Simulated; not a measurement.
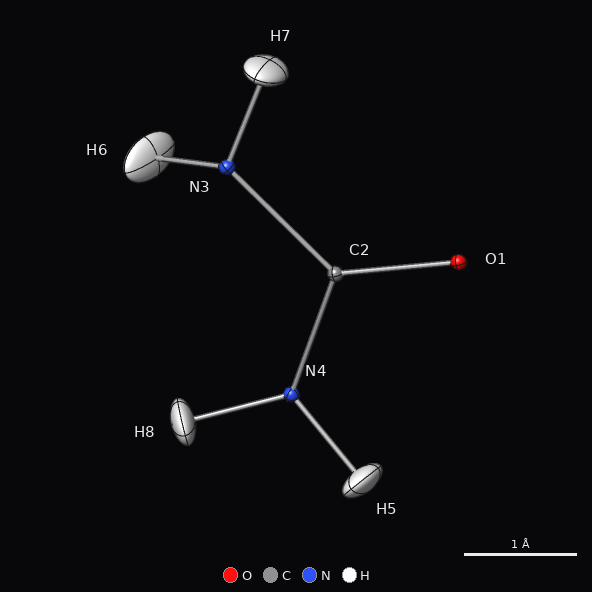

Displacement ellipsoids at the 50 % level, from the internal vibrations of the free molecule (harmonic, no overall translation or rotation; no half-axis is drawn under 0.075 Å). Vibrations computed with RKS PBE0-D4/def2-TZVP. Temperature: 298 K.

Which atom has the largest mean-square displacement?

Answer. H6, H8, with U_eq = 0.0225 Å².

Does H8 move more along its bond or across it?

Answer. Across it: the root-mean-square amplitude is 0.071 Å along the bond and up to 0.214 Å across, since bending and torsion are softer than stretching.

List U_eq and the three principal root-mean-square amplitudes for each kind of atom.

```json
{"atom": "O1", "U_eq (Å²)": "0.00065", "rms amplitudes (Å)": "0.015, 0.029, 0.030"}
{"atom": "C2", "U_eq (Å²)": "0.0011", "rms amplitudes (Å)": "0.030, 0.031, 0.039"}
{"atom": "N3, N4", "U_eq (Å²)": "0.00086", "rms amplitudes (Å)": "0.023, 0.030, 0.034"}
{"atom": "H5, H7", "U_eq (Å²)": "0.0183", "rms amplitudes (Å)": "0.072, 0.130, 0.181"}
{"atom": "H6, H8", "U_eq (Å²)": "0.0225", "rms amplitudes (Å)": "0.070, 0.130, 0.214"}
```

Cost: the PBE0-D4/def2-TZVP vibrational analysis behind this (8 atoms in its input) took 43 s of wall time on 4 threads (processor not recorded). The program was a development build.
